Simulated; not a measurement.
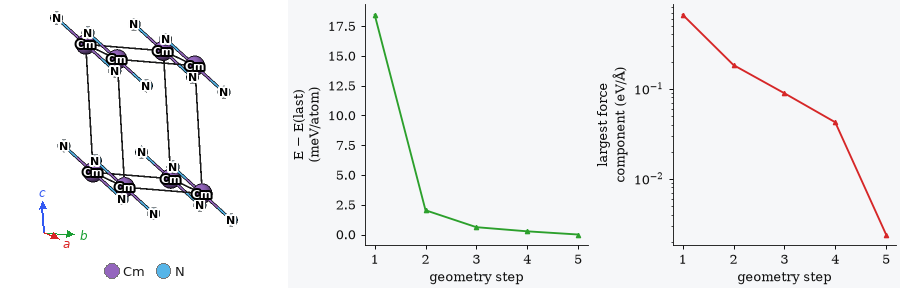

Beside the plot: the structure at the start.

History of a geometry optimisation. The volume is held, while cell shape and atoms may move. A closing SCF on a freshly chosen basis isn't drawn.

The run: CmN2 (C2/m, 3 atoms in the cell), by DFT PBEsol, scalar-relativistic, plane waves, PAW; cutoff 420 eV, 6×6×4 k-mesh, Gaussian smearing of 0.05 eV, collinear spins.

Q: How did the optimisation end?

A: The optimisation met its thresholds at geometry 5, counting the start as the first. The energy fell by about 18 meV/atom from the first step to the last. The largest force component goes from about 0.66 eV/Å at the start to 2.4 × 10⁻³ eV/Å at the end. The cell changes shape at fixed volume (not drawn): a, b and c change by +2 %, +2 % and −3 %.

The electronic state followed here needn't be the lowest one.

Cost: the PBEsol fixed-volume relaxation behind this (3 atoms in its input) took 23 s of wall time on 4 threads (processor not recorded). The program was a development build.
